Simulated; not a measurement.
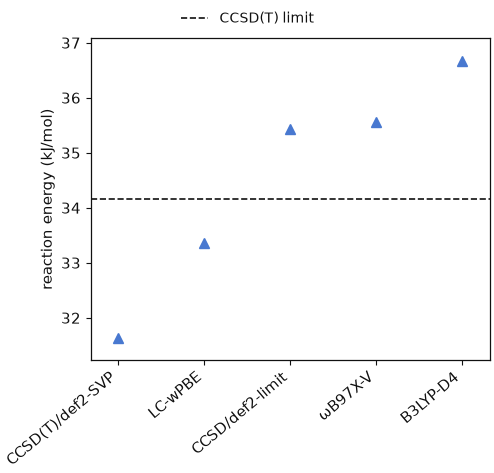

Electronic reaction energy of SiAsH₅O ([SiH3]O[AsH2]) + SbNH₄ ([NH2][SbH2]) → SiSbNH₆ ([SiH3][NH][SbH2]) + AsH₃O (O[AsH2]) (SMILES in brackets) at several levels (functionals in def2-TZVPP unless a basis is named), isolated molecules at PBE0-D4 triple-zeta geometries, minima by their frequencies, no zero-point or thermal terms. The line is frozen-core CCSD(T) at the basis limit (MP2 extrapolated from triple and quadruple zeta, plus CCSD(T) less MP2 in a smaller set). No dispersion term is added to LC-wPBE. The distance of CCSD(T)/def2-SVP to the limit includes basis error. Core potentials past Kr.

Q: What range do the values span, the line included?

A: From 31.6 kJ/mol (CCSD(T)/def2-SVP) to 36.7 kJ/mol (B3LYP-D4).

Q: What do zero-point energy and temperature add?

A: Zero-point change −1.4 kJ/mol; at 298.15 K and 1 bar the CCSD(T) limit plus thermal terms gives an enthalpy of reaction of 33.0 and a free energy of 35.9 kJ/mol (harmonic PBE0-D4 modes, ideal gas).

Known limits of this run: no scalar relativity up to krypton; outer-core shells are correlated without core-valence functions, which makes the correlated values less sure; spin-orbit coupling is left out, and with Sb it can shift these values.
